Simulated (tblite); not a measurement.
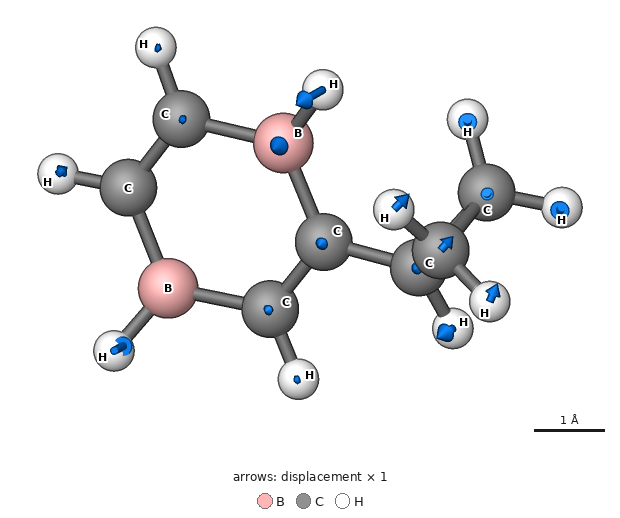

This is a relaxation of C₇H₁₀B₂. The starting structure is drawn; blue arrows show the displacements, at their true length. The two geometries are superimposed by the best rigid fit.

Style: ball-and-stick. Shown at a tilt.

All numbers below come from GFN2-xTB geometry optimisation, gas phase in tblite. 

Which element moves most?

Answer. Hydrogen: up to 0.71 Å, against 0.42 Å for boron.

Describe the change and its energy.

Answer. The largest moves after the best rigid fit, 0.71 Å, are those of H atoms. Largest moves by element: H 0.71 Å, B 0.42 Å, C 0.28 Å. Near-neighbour distances that change, for instance: C–H 1.133 → 1.080 Å, B–H 1.219 → 1.173 Å, B–C 1.581 → 1.540 Å, C–C 1.528 → 1.489 Å. Bond angles that change, for instance: C–C–H 113.2° → 118.7°, C–B–H 116.2° → 121.6°, C–C–C 115.9° → 121.3°. Among other motions, torsion angles change about C–C by about 20°. Over 97 geometry steps the energy falls by 53.1 kJ/mol.

The GFN2-xTB geometry optimisation behind this (19 atoms in its input) took 1.1 s of wall time on one thread of Arm Neoverse N1, with a peak memory of 0.18 GiB. The host was shared, so the time is rough.
